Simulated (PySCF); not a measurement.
# CaF (SMILES [F][Ca]) at UHF/STO-3G

Aim: the vertical doublet–quartet gap of CaF at UHF/STO-3G, from 2 runs. The job is set up through a Python script.

The results are computed with PySCF 2.14.0.

8 further runs of the same task are left out: 1 that didn't finish, 7 set aside as unsound or not needed.

### 1 The molecule

CaF has 2 atoms, charge 0, and is taken as a doublet. SMILES: `[F][Ca]`. The coordinates come from a PBE0-D4/def2-TZVP relaxation.

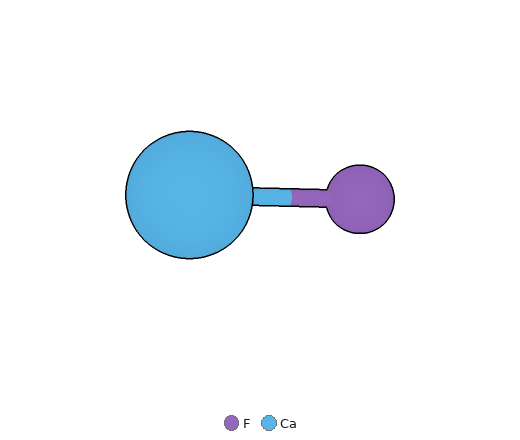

Viewed from a chosen angle; fluorine purple, calcium blue.

### 2 The energy at UHF/STO-3G

Contents of start.xyz:

```xyz
2
CaF
F      0.000000     0.000000    -0.048360
Ca     0.000000     0.000000     1.901310
```

Contents of calc.py:

```python
# CaF
from pyscf import gto

mol = gto.M(
    atom='start.xyz',
    verbose=4,
    basis='sto-3g',
    max_memory=1860,
    spin=1,
)

myscf = mol.UHF()
myscf.conv_tol = 1e-10
myscf.kernel()
if not myscf.converged:
    myscf = myscf.newton().run(myscf.mo_coeff, myscf.mo_occ)

e_final = myscf.e_tot
print('E = %.10f Eh' % e_final)
```

Launch:

```bash
$ OMP_NUM_THREADS=1 python calc.py
```

Log:

```text
PySCF version 2.14.0

[INPUT] num. atoms = 2
[INPUT] num. electrons = 29
[INPUT] charge = 0
[INPUT] spin (= nelec alpha-beta = 2S) = 1
[INPUT] symmetry False subgroup None
[INPUT] Mole.unit = angstrom
[INPUT] Symbol           X                Y                Z      unit          X                Y                Z       unit  Magmom
[INPUT]  1 F      0.000000000000   0.000000000000  -0.048360000000 AA    0.000000000000   0.000000000000  -0.091387155384 Bohr   0.0
[INPUT]  2 Ca     0.000000000000   0.000000000000   1.901310000000 AA    0.000000000000   0.000000000000   3.592955177897 Bohr   0.0

nuclear repulsion = 48.8553949979227
number of shells = 10
number of NR pGTOs = 54
number of NR cGTOs = 18
basis = sto-3g
ecp = {}

******** <class 'pyscf.scf.uhf.UHF'> ********
method = UHF
initial guess = minao
damping factor = 0
level_shift factor = 0
DIIS = <class 'pyscf.scf.diis.CDIIS'>
diis_start_cycle = 1
diis_space = 8
diis_damp = 0
SCF conv_tol = 1e-10
SCF conv_tol_grad = None
SCF max_cycles = 50
direct_scf = True
direct_scf_tol = 1e-13
number electrons alpha = 15  beta = 14
Set gradient conv threshold to 1e-05
init E= -767.311037474421
[... the frontier-level lines of each cycle are left out ...]

cycle= 1 E= -767.810001422286  delta_E= -0.499  |g|= 0.222  |ddm|= 1.43
cycle= 2 E= -767.857323290733  delta_E= -0.0473  |g|= 0.271  |ddm|=  1.2
cycle= 3 E= -767.921880556901  delta_E= -0.0646  |g|= 0.0272  |ddm|= 0.458
cycle= 4 E= -767.92418990709  delta_E= -0.00231  |g|= 0.00739  |ddm|= 0.157
cycle= 5 E= -767.924380431036  delta_E= -0.000191  |g|= 0.00371  |ddm|= 0.0415
cycle= 6 E= -767.924464105436  delta_E= -8.37e-05  |g|= 0.00275  |ddm|= 0.0253
cycle= 7 E= -767.92454115205  delta_E= -7.7e-05  |g|= 0.00211  |ddm|= 0.0312
cycle= 8 E= -767.924629770698  delta_E= -8.86e-05  |g|= 0.00101  |ddm|= 0.0606
cycle= 9 E= -767.924650269568  delta_E= -2.05e-05  |g|= 0.000383  |ddm|= 0.0406
cycle= 10 E= -767.924651415116  delta_E= -1.15e-06  |g|= 0.000143  |ddm|= 0.0081
cycle= 11 E= -767.92465160955  delta_E= -1.94e-07  |g|= 3.43e-05  |ddm|= 0.00353
cycle= 12 E= -767.92465161701  delta_E= -7.46e-09  |g|= 4.49e-06  |ddm|= 0.000909
cycle= 13 E= -767.9246516171  delta_E= -9e-11  |g|= 3.57e-07  |ddm|= 9.62e-05
Extra cycle  E= -767.9246516171  delta_E= -2.27e-13  |g|= 1.7e-07  |ddm|= 1.32e-06
converged SCF energy = -767.9246516171  <S^2> = 0.77271923  2S+1 = 2.0225916
E = -767.9246516171 Eh
```

Wall time 0.76 s (1 thread of Arm Neoverse V1, shared host); peak memory 0.12 GiB.

### 3 The quartet, same level

Contents of job.py:

```python
from pyscf import gto

mol = gto.M(
    atom='''
F      0.000000     0.000000    -0.048360
Ca     0.000000     0.000000     1.901310
''',
    verbose=3,
    basis='sto-3g',
    spin=3,
    charge=0,
    max_memory=1860,
)

mf = mol.UHF()
mf.conv_tol = 1e-10
mf.kernel()
if not mf.converged:
    mf = mf.newton().run(mf.mo_coeff, mf.mo_occ)

etot = mf.e_tot
print('E(%s) = %.9f' % ('HF', etot))
```

Launch:

```bash
$ OMP_NUM_THREADS=1 python job.py
```

Log:

```text
WARN: HOMO 0.146432403425215 >= LUMO -0.618949955824017

converged SCF energy = -767.826152318924  <S^2> = 3.7503525  2S+1 = 4.0001762
E(HF) = -767.826152319
```

It took 0.78 s on 1 thread of Arm Neoverse V1, shared host; peak memory 0.12 GiB.

### 4 Summary of results

At UHF/STO-3G:

```
                                        quantity          value
                           doublet: total energy  -767.92465 Eh
                          doublet: dipole moment         2.15 D
     doublet: HOMO energy (highest over α and β)       -4.54 eV
      doublet: LUMO energy (lowest over α and β)        3.55 eV
                                   doublet: ⟨S²⟩          0.773
                           quartet: total energy  -767.82615 Eh
                          quartet: dipole moment         2.44 D
     quartet: HOMO energy (highest over α and β)       -1.16 eV
      quartet: LUMO energy (lowest over α and β)        3.39 eV
                                   quartet: ⟨S²⟩          3.750
vertical energy of the quartet above the doublet       2.680 eV
```

What this shows: At this shape the quartet lies 2.68 eV (259 kJ/mol) above the doublet. In a minimal basis such a difference can be off by several eV, whatever the method.
